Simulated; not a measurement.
# Cu$_{3}$F$_{3}$: what the fields show

The calculation's input:

```
crystal:
  periodic: [false, false, false]
  atoms:
    - {symbol: Cu, position_ang: [-1.010329, -0.136063, 0.947889]}
    - {symbol: Cu, position_ang: [-0.157271, 0.885556, -1.063691]}
    - {symbol: Cu, position_ang: [1.168658, -0.748918, 0.114623]}
    - {symbol: F, position_ang: [1.555321, 0.209233, -1.460124]}
    - {symbol: F, position_ang: [0.240514, -1.364191, 1.636171]}
    - {symbol: F, position_ang: [-1.796892, 1.154373, -0.174858]}
basis:
  gaussian: {orbitals: def2-TZVP, initial_orbitals: start.molden}
hamiltonian: {xc: pbe0, dispersion: d4}
scf: {omitted_lower_state_checks: [starts]}
output: {orbitals: {seedname: orbitals}}
```

Command:

```sh
dft run in.yaml --threads 4 --pin off --events-out ev --progress --plain --max-ram 4787MiB
```

Geometry: r2SCAN-D4/def2-SVP.

These are results of RKS PBE0-D4/def2-TZVP, not measurements.

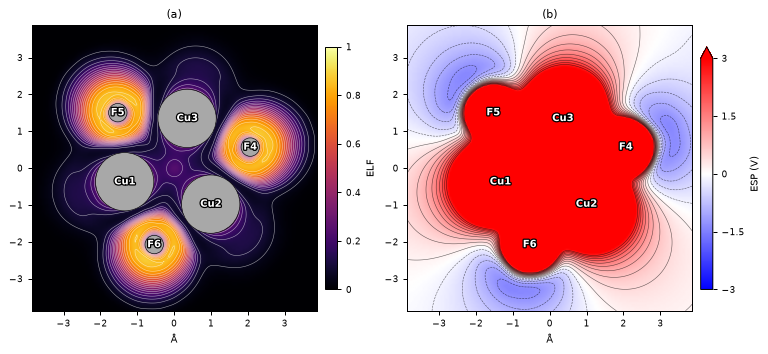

Figure 1. (a) electron localisation function; (b) molecular electrostatic potential on the molecular plane. Grey discs cover the atomic cores in the ELF map.

### What do the fields say about this system?

Atoms in the plane: Cu and F. Cu–F (1.88 Å): the ELF peaks at about 0.85 in the valence shell of F, 0.5 Å from its nucleus, and is about 0.10 at the midpoint. Cu–Cu (2.41 Å): the ELF is about 0.10 at the midpoint. In this plane, outside the dense part of the molecule, the potential is most negative (−1.4 V) near F4, F5 and F6.

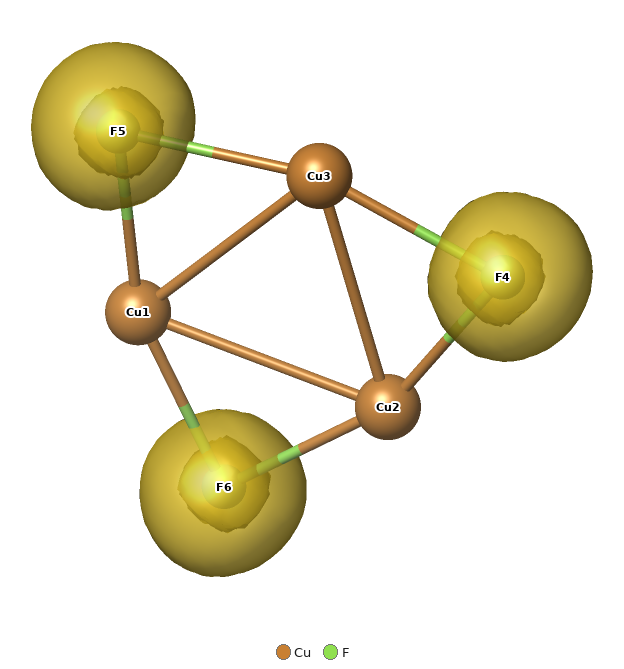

Figure 2. Isosurface of the ELF at 0.75 (yellow), seen at a tilt. Core shells and regions of very low density are left out.

### Describe the localisation domains.

The ELF exceeds this value in three regions wrapped around F (the valence shell of each).

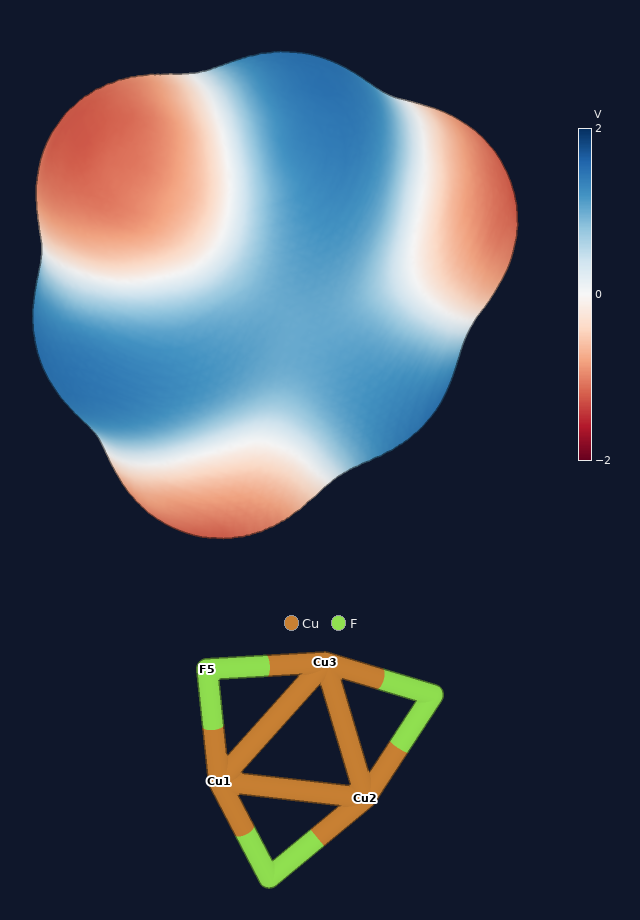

Figure 3. The electrostatic potential painted on the density surface at 0.002 e/bohr³, seen at a tilt; red is negative and blue positive. The bare structure is drawn below in the same view.

### Describe the electrostatic potential map.

The most negative region (about −1.2 V) lies over F4, F5 and F6, the most positive (about +1.5 V) over Cu1, Cu2 and Cu3.

The PBE0-D4/def2-TZVP single point behind this (6 atoms in its input) took 8.5 s of wall time on 4 threads of Arm Neoverse V1. The host was shared, and the program was a development build.
